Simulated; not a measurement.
# The band structure of 2H-TiI₂ monolayer in an electric field

2H-TiI₂ monolayer, with a = 3.715 Å in the plane. Calculated with the PBE functional (a plane-wave cutoff of 420 eV and 12 × 12 × 1 k-points). The field stands at right angles to the layer. Each panel has its zero at its own valence-band top.

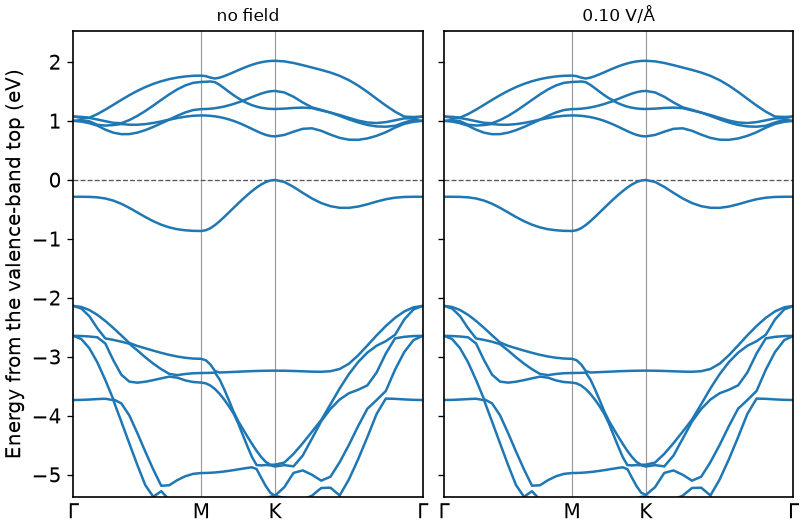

| field | gap on the path (eV) | smallest vertical gap (eV) | valence top | conduction bottom |
| --- | --- | --- | --- | --- |
| no field | 0.68 | 0.74 | K | between Γ and K (about 44 % of the way from Γ) |
| 0.10 V/Å | 0.68 | 0.74 | K | between Γ and K (about 44 % of the way from Γ) |

The gap on this path changes by less than 0.01 eV. Spin–orbit coupling is left out.

What the underlying runs cost (PBE-D4, TiI2, 3 atoms, k-mesh 12×12×1, cutoff 420 eV), all on 2 threads of Arm Neoverse N1, shared host:

| run | wall time |
| --- | --- |
| SCF, bands and DOS | 48 s |
| SCF and bands | 34 s |
